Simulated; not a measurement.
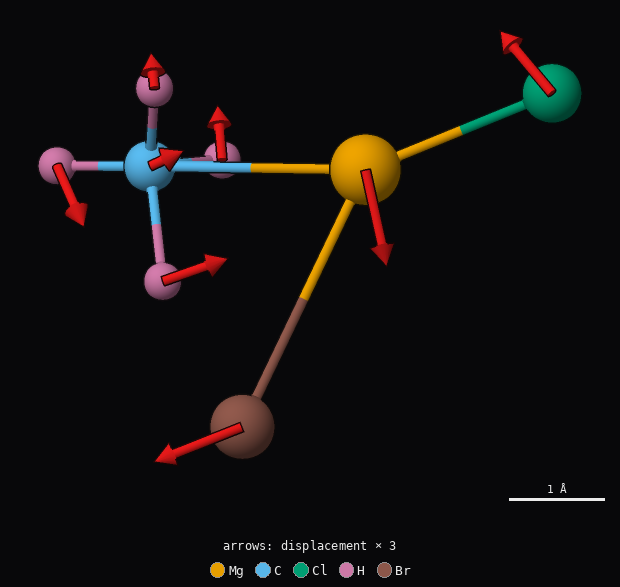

This is a constrained relaxation of CH4BrClMg. The starting structure is drawn; red arrows show the displacements, 3 times their true length. The two geometries are superimposed by the best rigid fit.

A ball-and-stick model, seen from a free direction.

The reaction that was planned forms Mg1–Br5, C2–H4 and breaks Mg1–C2, H4–Br5 (atoms numbered from 1 in input order).

Theory: RKS PBE0-D4/def2-SVP. Set-up: held fixed: the distance between atoms 1 (Mg) and 5 (Br), the distance between atoms 2 (C) and 4 (H), the distance between atoms 1 (Mg) and 2 (C), the distance between atoms 4 (H) and 5 (Br), counting from 1; force threshold 0.04 eV/Å; at most 150 steps.

**What happened in the run?**

Over 5 geometry steps the energy falls by 26.2 kJ/mol. The largest force component left free by the constraints goes from 0.76 to 0.0064 eV/Å. The Mg atom moves most after the best rigid fit: 0.36 Å. Largest moves by element: Mg 0.36 Å, Br 0.34 Å, Cl 0.31 Å, H 0.28 Å, C 0.14 Å. Near-neighbour distances that change, for instance: H–Mg 2.482 → 2.163 Å, Cl–Mg 2.133 → 2.189 Å, C–H 1.082 → 1.098 Å. Among the angles between lasting bonds that change: Cl–Mg–Br 135.4° → 160.1°, Mg–C–H 179.2° → 154.6°, C–Mg–Cl 149.6° → 125.9°. The run took 10 s on 4 threads of Arm Neoverse V2 (shared host).
